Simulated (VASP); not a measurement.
# Density of states by layer: Rh(110)

A slab of 9 layers with Rh(110) faces, relaxed. A PBE calculation by VASP (a plane-wave cutoff of 320 eV and 8 × 11 × 1 k-points). The map gives each layer's density of states an atom. Energies come in steps of 0.2 eV.

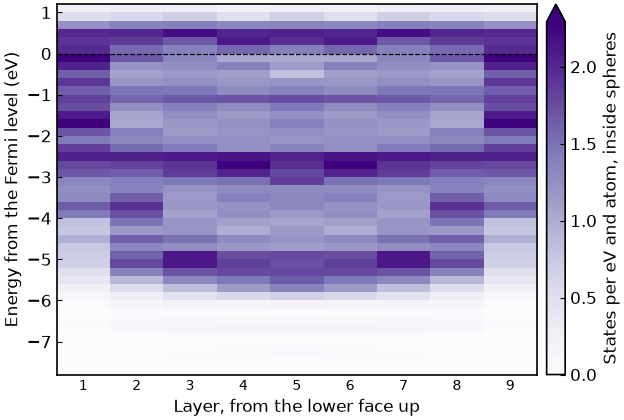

The filled d states are spread less widely at the surface: their standard deviation is 1.4 eV there and 1.7 eV in the middle. Atoms with fewer neighbours have narrower bands, which is what this shows. The centre of the filled d band lies 0.8 eV higher in the outermost layers. The run leaves out spin–orbit coupling, which splits some of these bands by up to a few tenths of an eV.

Measured cost: 69 s on 4 MPI ranks of Intel Xeon Platinum 8259CL at 2.50GHz (Skylake/Cascade Lake), shared host (VASP, SCF, PBE, Rh, 9 atoms, k-mesh 8×11×1, cutoff 320 eV).
